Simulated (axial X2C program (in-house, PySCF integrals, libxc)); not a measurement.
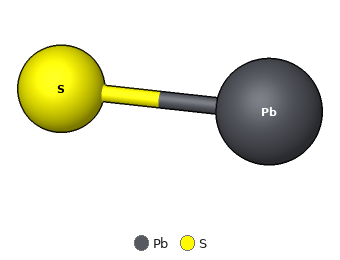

*The molecule at the reference distance of 2.381 Å.*

## PbS⁻: relativistic diatomic calculation

- system: PbS⁻, single determinant with Ω = 3/2.
- method: PBE0, two-component X2C with atomic mean-field Coulomb and Gaunt terms, Pb dyall-acv3z, S dyall-av3z (cores contracted) (axial X2C program (in-house, PySCF integrals, libxc))

### Input file
```
{"zs": [82, 16], "q": -1, "bas": ["dyall-acv3z", "dyall-av3z"], "levels": ["PBE0", "HF", "TPSS"], "cc": true, "r0": 2.29, "thr": -1.0, "nmax": 90, "npts": 10, "nst": 2, "ntry": 6}
```

The line is the task of a batch: nuclear charges, charge, bases, the levels to run, a first guess of the distance and further settings. This report covers PBE0 with spin-orbit coupling. The log is that of the reference distance 2.381 Å.

Hardware: 1 thread of Intel Xeon @ 2.60GHz (Ice Lake), 24 GiB of memory available, shared host.

Launched within a batch (the task file carries these settings):
```bash
python <driver script> task.json out
```

### The program's output
```
two-component X2C + atomic mean field  PBE0
basis functions 240  fitting functions 1245  grid points 5082
iter        total energy     max residual
   1     -21289.991426678     2.75e+01
   2     -21291.165752657     3.77e+00
   3     -21291.223933717     5.84e-01
   4     -21291.230875141     3.07e-01
   5     -21291.233796315     1.35e-01
   6     -21291.234766457     8.61e-02
   7     -21291.235676009     5.54e-02
   8     -21291.235800113     1.26e-02
   9     -21291.235810609     3.50e-03
  10     -21291.235811499     1.18e-03
  11     -21291.235811956     1.08e-03
  12     -21291.235812105     3.70e-04
  13     -21291.235812136     1.97e-04
  14     -21291.235812141     5.73e-05
  15     -21291.235812143     6.33e-05
  16     -21291.235812144     1.25e-05
converged
one-electron -29708.99950655  Coulomb 8567.24649149  exact exchange -103.57247787  xc functional -317.24835897  nuclear repulsion 291.59197847  atomic mean-field constant -20.25393871
```

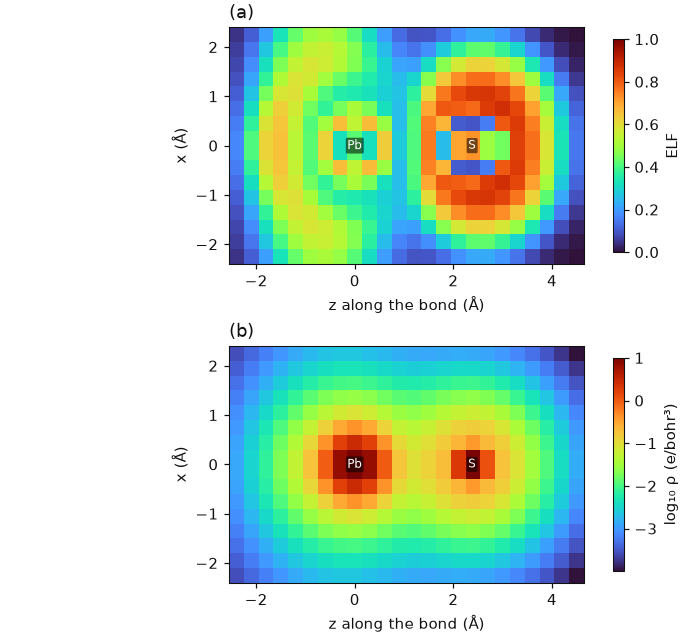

*(a) electron localisation function; (b) electron density on a logarithmic scale, in a plane that holds the axis, at 2.38 Å, on points 0.3 Å apart (one half computed, the other mirrored); the structure near the nuclei is finer than these points.*

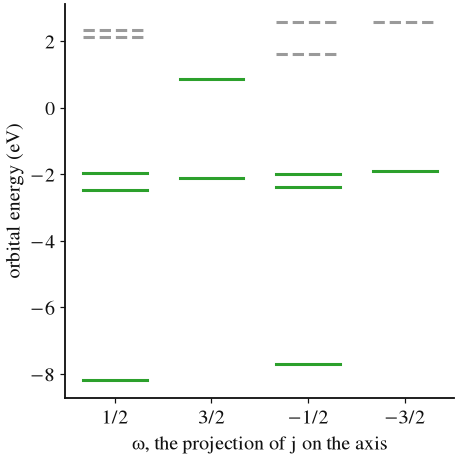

*Orbital energies near the frontier at 2.38 Å, filled (solid) and empty (dashed).*

The highest filled spinor (3/2; 68 % Pb p, 11 % S p) lies at 0.87 eV, the lowest empty one (−1/2; 58 % Pb p, 20 % S p) at 1.61 eV. A filled level above zero is held only by the finite basis .

### What the run reported

- outcome: not converged in a step after the SCF shown
- wall time: 10 s
- peak memory: 0.72 GiB

### What went wrong

The SCF whose log is shown converged, but a later step did not. The run therefore gave no full result.
